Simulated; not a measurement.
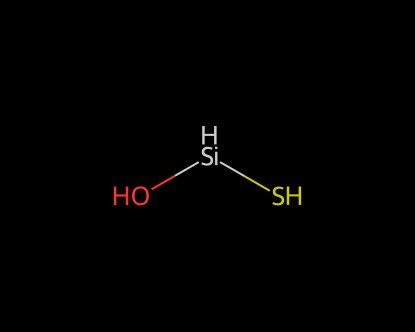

Structural formula above. Charge 0, doublet. Computed geometry: PBE0-D4/def2-TZVP optimisation. No frequency run is at hand to confirm it as a minimum.

What does the molecule look like in three dimensions?

Formula H₃OSSi. SMILES: `O[SiH]S`. It has no ring. Among its groups: Si–H bond, Si–O bond. The point group is C1. It is an open-shell species. Coordination: 1 O bent; 1 Si trigonal pyramidal; 1 S bent.

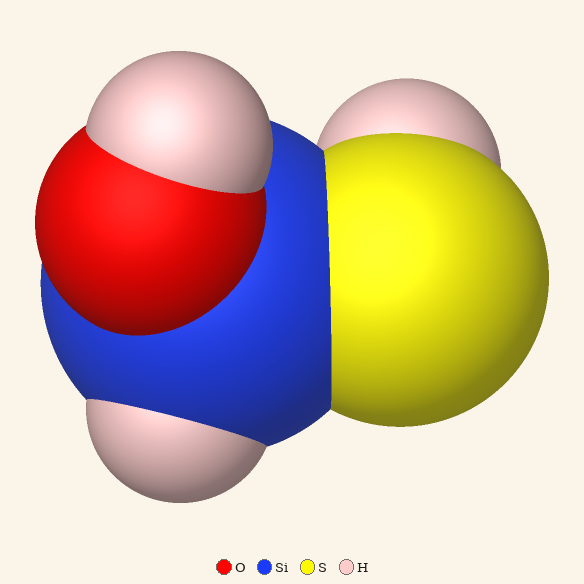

The PBE0-D4/def2-TZVP relaxation behind this (6 atoms in its input) took 1.7 min of wall time on 2 threads of Arm Neoverse V1. The host was shared with other jobs. The program was a development build.
